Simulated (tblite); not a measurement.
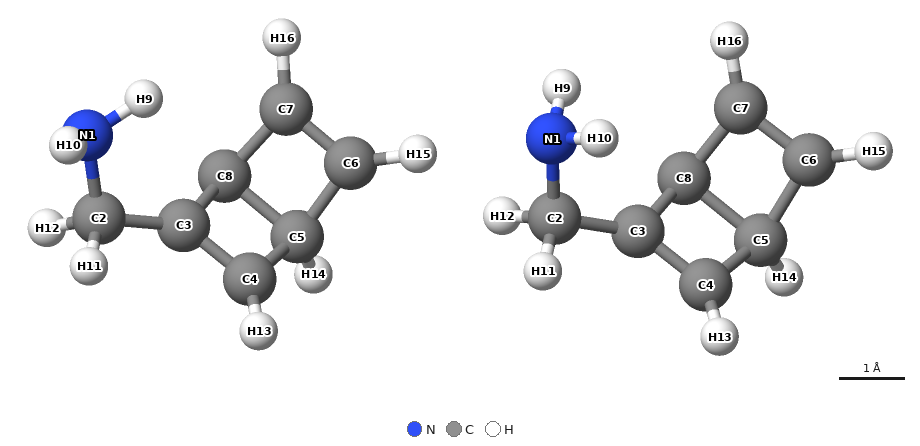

Two geometries of C$_{7}$H$_{8}$N (multiplicity 2), drawn at one scale. One is the start of a relaxation, the other its converged end. Style: ball-and-stick. Shown at a tilt.

Method: GFN2-xTB geometry optimisation, gas phase in tblite. 

**Which one is relaxed?**

The right one is the relaxed one. After 88 geometry steps the energy has fallen by 72.9 kJ/mol. H10 moves most after the best rigid fit: 1.13 Å. By element the largest moves are H 1.13 Å, N 0.17 Å, C 0.14 Å. Among the contacts that change: C5–C6 1.452 → 1.517 Å, C4–C5 1.458 → 1.517 Å, C5–C8 1.489 → 1.538 Å, C7–H16 1.120 → 1.074 Å. Among the angles between lasting bonds that change: C8–C5–H14 113.9° → 124.0°, C5–C4–H13 138.0° → 131.4°, C4–C5–C8 90.0° → 83.4°. Groups turn about N1–C2 by about 65°.

Run time: the GFN2-xTB geometry optimisation behind this (16 atoms in its input) took 1.1 s on one thread of AMD EPYC, with a peak memory of 0.18 GiB. The host was shared, so the time is rough.
